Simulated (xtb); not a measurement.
# C2H9NSSi (SMILES CC(S)N[SiH3]): a chain of runs

Wanted: an optimisation with harmonic vibrations (singlet C2H9NSSi, GFN2-xTB), then an optimisation with harmonic vibrations (singlet CH2Se, GFN2-xTB), then an optimisation with harmonic vibrations (singlet C3H11NSSeSi, GFN2-xTB) of C2H9NSSi and its partners. 

Program for the calculation: xtb 6.7.1 later snapshot.

## Step 1: The system as given

C2H9NSSi has 14 atoms, charge 0, and is taken as a singlet. As SMILES, `CC(S)N[SiH3]`. Geometry: a rough force-field guess. This is one conformer, not always the lowest. The run starts from this shape.

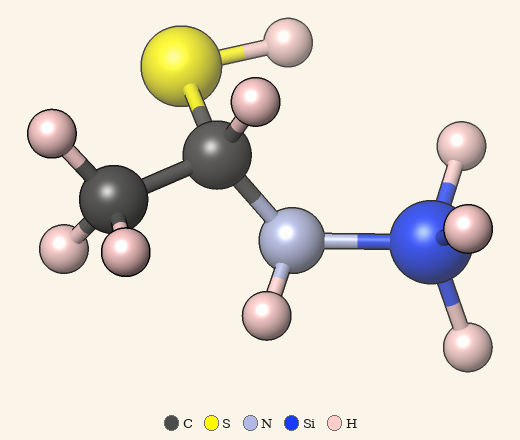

The structure, seen from a chosen angle (carbon dark grey, sulfur yellow, nitrogen light blue, silicon blue, hydrogen pink).

## Step 2: An optimisation with harmonic vibrations at GFN2-xTB (run 1)

Contents of start.xyz:

```xyz
14

C     -1.363500     1.257700     0.531200
C     -0.042500     0.641000     0.367400
S      1.098600     1.913800    -0.217800
N     -0.037600    -0.452000    -0.580900
Si     0.882200    -1.850600    -0.579800
H     -1.379000     2.149600     1.232000
H     -2.117600     0.584100     0.906200
H     -1.755700     1.702200    -0.441300
H      0.282300     0.315600     1.402000
H      2.172700     1.085700    -0.346100
H     -1.082900    -0.784100    -0.625300
H      0.584600    -2.565300     0.701400
H      2.243900    -1.378400    -0.595100
H      0.501800    -2.648400    -1.725000
```

Command:

```console
$ xtb start.xyz --ohess tight --gfn 2 > xtb.out
```

Log:

```text
* xtb version 6.7.1
[...]
          :  # basis functions                  41          :
[...]
          :  # electrons                        32          :
[...]
          :  Hamiltonian                  GFN2-xTB          :
[...]
          :  net charge                          0          :
          :  unpaired electrons                  0          :
[...]
   *** convergence criteria satisfied after 12 iterations ***
[...]
   *** GEOMETRY OPTIMIZATION CONVERGED AFTER 32 ITERATIONS ***
[...]
   *** convergence criteria satisfied after 3 iterations ***
[...]
         ::                     SUMMARY                     ::
         :::::::::::::::::::::::::::::::::::::::::::::::::::::
         :: total energy             -16.793504314712 Eh    ::
         :: gradient norm              0.000132601937 Eh/a0 ::
         :: HOMO-LUMO gap              4.282641294338 eV    ::
         ::.................................................::
         :: SCC energy               -16.967687239035 Eh    ::
         :: -> isotropic ES            0.026958986163 Eh    ::
         :: -> anisotropic ES          0.004522920713 Eh    ::
         :: -> anisotropic XC          0.008783089547 Eh    ::
         :: -> dispersion             -0.009802981057 Eh    ::
         :: repulsion energy           0.174182924322 Eh    ::
         :: add. restraining           0.000000000000 Eh    ::
         :: total charge              -0.000000000000 e     ::
         :::::::::::::::::::::::::::::::::::::::::::::::::::::
[...]
          | TOTAL ENERGY              -16.793504314713 Eh   |
          | TOTAL ENTHALPY            -16.680907240311 Eh   |
          | TOTAL FREE ENERGY         -16.722969150099 Eh   |
          | GRADIENT NORM               0.000132629077 Eh/α |
[...]
```

Standard error:

```text
normal termination of xtb
```

Run time: 1.1 s. Hardware: 1 thread of Arm Neoverse N1, shared host.

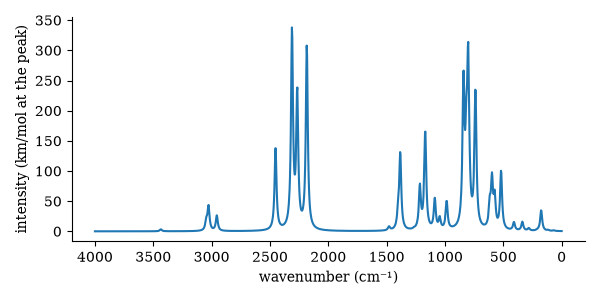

Harmonic infrared spectrum, unscaled, lines broadened by 10 cm⁻¹.

## Step 3: CH2Se: an optimisation with harmonic vibrations at GFN2-xTB (run 2)

Contents of xtb.inp:

```
$chrg 0
$spin 0
$end
```

Contents of mol.xyz:

```xyz
4
start
C     -0.128780    -0.027400    -0.068080
Se     1.382610     0.293160     0.728340
H     -0.586540    -1.006840    -0.055410
H     -0.667290     0.741080    -0.604840
```

Command:

```console
$ xtb mol.xyz -I xtb.inp --gfn 2 --ohess tight | tee run.log
```

Log:

```text
* xtb version 6.7.1
[...]
          :  # basis functions                  16          :
[...]
          :  # electrons                        12          :
[...]
          :  Hamiltonian                  GFN2-xTB          :
[...]
          :  net charge                          0          :
          :  unpaired electrons                  0          :
[...]
   *** convergence criteria satisfied after 12 iterations ***
[...]
   *** GEOMETRY OPTIMIZATION CONVERGED AFTER 1 ITERATIONS ***
[...]
   *** convergence criteria satisfied after 3 iterations ***
[...]
         ::                     SUMMARY                     ::
         :::::::::::::::::::::::::::::::::::::::::::::::::::::
         :: total energy              -6.282935001321 Eh    ::
         :: gradient norm              0.000262230328 Eh/a0 ::
         :: HOMO-LUMO gap              1.185527041251 eV    ::
         ::.................................................::
         :: SCC energy                -6.340957492747 Eh    ::
         :: -> isotropic ES            0.001398804762 Eh    ::
         :: -> anisotropic ES         -0.000394650663 Eh    ::
         :: -> anisotropic XC          0.006086163187 Eh    ::
         :: -> dispersion             -0.001251295554 Eh    ::
         :: repulsion energy           0.058022491426 Eh    ::
         :: add. restraining           0.000000000000 Eh    ::
         :: total charge              -0.000000000000 e     ::
         :::::::::::::::::::::::::::::::::::::::::::::::::::::
[...]
          | TOTAL ENERGY               -6.282935001321 Eh   |
          | TOTAL ENTHALPY             -6.256022386997 Eh   |
          | TOTAL FREE ENERGY          -6.283634956421 Eh   |
          | GRADIENT NORM               0.000262229619 Eh/α |
[...]
```

Standard error:

```text
normal termination of xtb
```

Wall time 0.066 s (1 thread of Arm Neoverse N1, shared host).

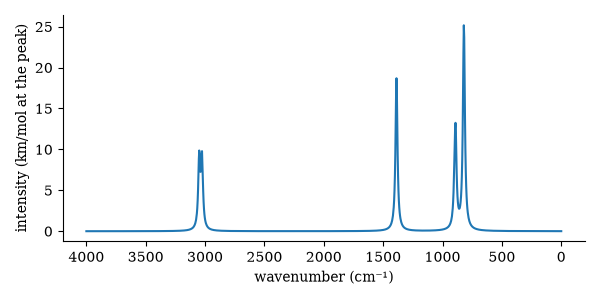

Harmonic infrared spectrum, unscaled, lines broadened by 10 cm⁻¹.

## Step 4: C3H11NSSeSi: an optimisation with harmonic vibrations at GFN2-xTB (run 3)

Contents of mol.xyz:

```xyz
18

C     -1.36259     1.25978     0.52914
C     -0.04159     0.64308     0.36534
S      1.09951     1.91588    -0.21986
N     -0.03669    -0.44992    -0.58296
Si     0.88311    -1.84852    -0.58186
H     -1.37809     2.15168     1.22994
H     -2.11669     0.58618     0.90414
H     -1.75479     1.70428    -0.44336
H      0.28321     0.31768     1.39994
H      2.17361     1.08778    -0.34816
H     -1.08199    -0.78202    -0.62736
H      0.58551    -2.56322     0.69934
H      2.24481    -1.37632    -0.59716
H      0.50271    -2.64632    -1.72706
C     -1.52072    -2.42858     2.72928
Se    -2.58620    -3.49674     1.86608
H     -1.88892    -1.57387     3.27964
H     -0.45049    -2.57998     2.74834
```

Command:

```console
$ xtb --ohess tight -c 0 -u 0 -P 1 -- mol.xyz > xtb.out
```

Log:

```text
* xtb version 6.7.1
[...]
          :  # basis functions                  57          :
[...]
          :  # electrons                        44          :
[...]
          :  Hamiltonian                  GFN2-xTB          :
[...]
          :  net charge                          0          :
          :  unpaired electrons                  0          :
[...]
   *** convergence criteria satisfied after 13 iterations ***
[...]
   *** GEOMETRY OPTIMIZATION CONVERGED AFTER 41 ITERATIONS ***
[...]
   *** convergence criteria satisfied after 3 iterations ***
[...]
         ::                     SUMMARY                     ::
         :::::::::::::::::::::::::::::::::::::::::::::::::::::
         :: total energy             -23.082845746230 Eh    ::
         :: gradient norm              0.000315075650 Eh/a0 ::
         :: HOMO-LUMO gap              1.371521303038 eV    ::
         ::.................................................::
         :: SCC energy               -23.312697387832 Eh    ::
         :: -> isotropic ES            0.029008456909 Eh    ::
         :: -> anisotropic ES          0.003750957159 Eh    ::
         :: -> anisotropic XC          0.013343204338 Eh    ::
         :: -> dispersion             -0.016152421111 Eh    ::
         :: repulsion energy           0.229851641602 Eh    ::
         :: add. restraining           0.000000000000 Eh    ::
         :: total charge              -0.000000000000 e     ::
         :::::::::::::::::::::::::::::::::::::::::::::::::::::
[...]
          | TOTAL ENERGY              -23.082845746230 Eh   |
          | TOTAL ENTHALPY            -22.941459509304 Eh   |
          | TOTAL FREE ENERGY         -22.996656417111 Eh   |
          | GRADIENT NORM               0.000315070709 Eh/α |
[...]
```

Standard error:

```text
normal termination of xtb
```

It took 2.4 s on 1 thread of Arm Neoverse N1, shared host.

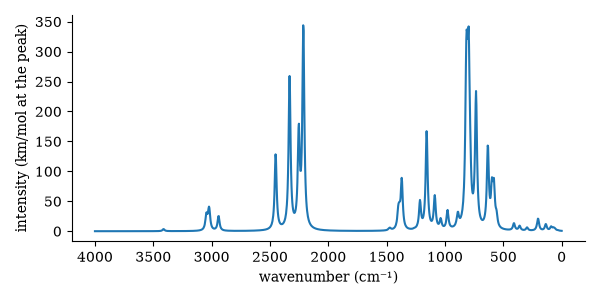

Harmonic infrared spectrum, unscaled, lines broadened by 10 cm⁻¹.

## Step 5: Results

```
                                       quantity          value
       run 1, GFN2-xTB: total energy at the end   -16.79350 Eh
                 run 1, GFN2-xTB: dipole moment         2.22 D
                   run 1, GFN2-xTB: HOMO energy       -9.97 eV
                   run 1, GFN2-xTB: LUMO energy       -5.68 eV
                 run 1, GFN2-xTB: HOMO–LUMO gap        4.28 eV
             run 1, GFN2-xTB: dispersion energy  -25.74 kJ/mol
run 1, GFN2-xTB: mean polarisability (D4 model)     85.3 bohr³
    run 1, GFN2-xTB: lowest harmonic wavenumber        68 cm⁻¹
   run 1, GFN2-xTB: highest harmonic wavenumber      3435 cm⁻¹
             run 1, GFN2-xTB: zero-point energy   271.0 kJ/mol
                 CH2Se: total energy at the end    -6.28294 Eh
                           CH2Se: dipole moment         1.87 D
                             CH2Se: HOMO energy      -10.07 eV
                             CH2Se: LUMO energy       -8.89 eV
                           CH2Se: HOMO–LUMO gap        1.19 eV
                       CH2Se: dispersion energy   -3.29 kJ/mol
          CH2Se: mean polarisability (D4 model)     39.9 bohr³
              CH2Se: lowest harmonic wavenumber       820 cm⁻¹
             CH2Se: highest harmonic wavenumber      3049 cm⁻¹
                       CH2Se: zero-point energy    60.2 kJ/mol
           C3H11NSSeSi: total energy at the end   -23.08285 Eh
                     C3H11NSSeSi: dipole moment         2.04 D
                       C3H11NSSeSi: HOMO energy       -9.86 eV
                       C3H11NSSeSi: LUMO energy       -8.49 eV
                     C3H11NSSeSi: HOMO–LUMO gap        1.37 eV
                 C3H11NSSeSi: dispersion energy  -42.41 kJ/mol
```

What this shows: All 36 modes (run 1, GFN2-xTB) are real, so the shape is a minimum at this level. All 6 modes (CH2Se) are real, so the shape is a minimum at this level. Mulliken charges (CH2Se) run from -0.11 on Se2 to +0.07 on H4. All 48 modes (C3H11NSSeSi) are real, though the softest (10 cm⁻¹) is within numerical noise.
